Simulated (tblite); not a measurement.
**Single-point calculation, with input and output: Si₂H₃Cl₂OF (charge +1)**

Si₂H₃Cl₂OF, charge +1, multiplicity 2, computed with IPEA1-xTB, R-SCC (tblite 0.8.0).

The geometry is that of the parent species in another charge or spin state. The geometry comes from this level: PBE0-D4/def2-TZVP.

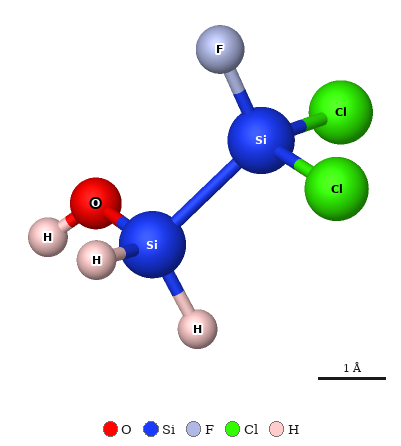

**Figure 1.** The structure as given in the input (ball-and-stick view, seen at a tilt). Bond lengths as drawn: Cl–Si 2.04 Å, F–Si 1.59 Å, H–O 0.96 Å, H–Si 1.49 Å, O–Si 1.64 Å and Si–Si 2.34 Å.

## Input file (run.py)
```python
"""IPEA1-xTB single point with ASE"""
import json
import numpy as np
from ase.io import read
from tblite.ase import TBLite
from ase.units import Hartree
from ase.units import Debye

molecule = read("geom.xyz")
start = molecule.get_positions()

molecule.calc = TBLite(method="IPEA1-xTB", charge=1, multiplicity=2)
print(f"Potential energy: {molecule.get_potential_energy() / Hartree:.6f} Eh")
print(f"Dipole: {np.linalg.norm(molecule.get_dipole_moment()) / Debye:.4f} D")
for a, q in zip(molecule, molecule.get_charges()):
    print(f"{a.symbol}{a.index + 1} {q:+.4f}")
json.dump(dict(energy=molecule.get_potential_energy(), forces=molecule.get_forces().tolist(), dipole=molecule.get_dipole_moment().tolist(), charges=molecule.get_charges().tolist(),
               symbols=molecule.get_chemical_symbols(), start=start.tolist(), final=molecule.positions.tolist()), open("results.json", "w"))
```

## File geom.xyz
```
9

O      1.313200    -0.918400     1.193100
Si     0.208400    -0.954500    -0.024700
Si    -0.481100     1.252800    -0.355900
F      0.706800     2.189800    -0.838700
Cl    -1.900700     1.278900    -1.822800
Cl    -1.255200     2.085700     1.333000
H      1.711800    -1.740600     1.481400
H      0.778600    -1.475500    -1.297500
H     -0.993100    -1.764400     0.315100
```

Hardware: 1 thread of AMD EPYC (Zen 5), 128 GiB of memory available, shared host.

Launch command:
```bash
python run.py
```

## Output
```
------------------------------------------------------------
  cycle        total energy    energy error   density error
------------------------------------------------------------
      1     -23.90741916703  -2.4008007E+01   5.4586156E-01
      2     -24.11784990459  -2.1043074E-01   3.1908968E-01
      3     -24.07400362807   4.3846277E-02   2.0890715E-01
      4     -24.21162601095  -1.3762238E-01   4.3764966E-02
      5     -24.21962894901  -8.0029381E-03   1.8606040E-02
      6     -24.22142773033  -1.7987813E-03   5.0155696E-03
      7     -24.22144365237  -1.5922041E-05   1.9280814E-03
      8     -24.22146081755  -1.7165179E-05   7.8545251E-04
      9     -24.22146381949  -3.0019362E-06   8.8715060E-05
     10     -24.22146381983  -3.4294700E-10   4.9305489E-05
     11     -24.22146382893  -9.1017718E-09   4.0029256E-06
------------------------------------------------------------

 total:                                   0.007 sec
Potential energy: -24.221464 Eh
Dipole: 2.4919 D
O1 -0.2604
Si2 +0.4065
Si3 +0.5204
F4 -0.1065
Cl5 +0.0365
Cl6 +0.0440
H7 +0.3001
H8 +0.0304
H9 +0.0291
```

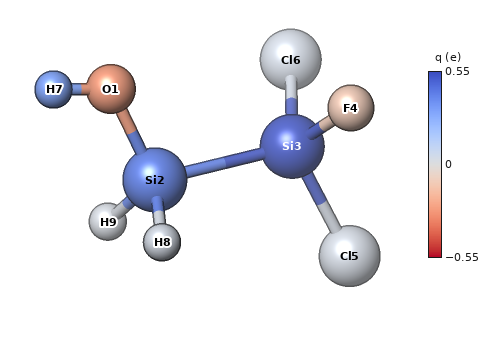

**Figure 2.** Mulliken charges, as the colour of each atom (ball-and-stick view, seen at a tilt; atoms are numbered from 1 in the order of the input). By element: O −0.26, Si +0.41 to +0.52, F −0.11, Cl +0.04 and H +0.03 to +0.30 e.

## Summary

| quantity | value |
| --- | --- |
| outcome | converged |
| total energy | −24.221464 hartree |
| largest force | 3.269 eV/Å |
| peak memory | 0.11 GiB |

Run time: the tblite run behind this (9 atoms in its input) took 0.36 s of wall time on one thread of AMD EPYC 9R45 (Zen 5). The machine was shared with other jobs, which can slow a run.
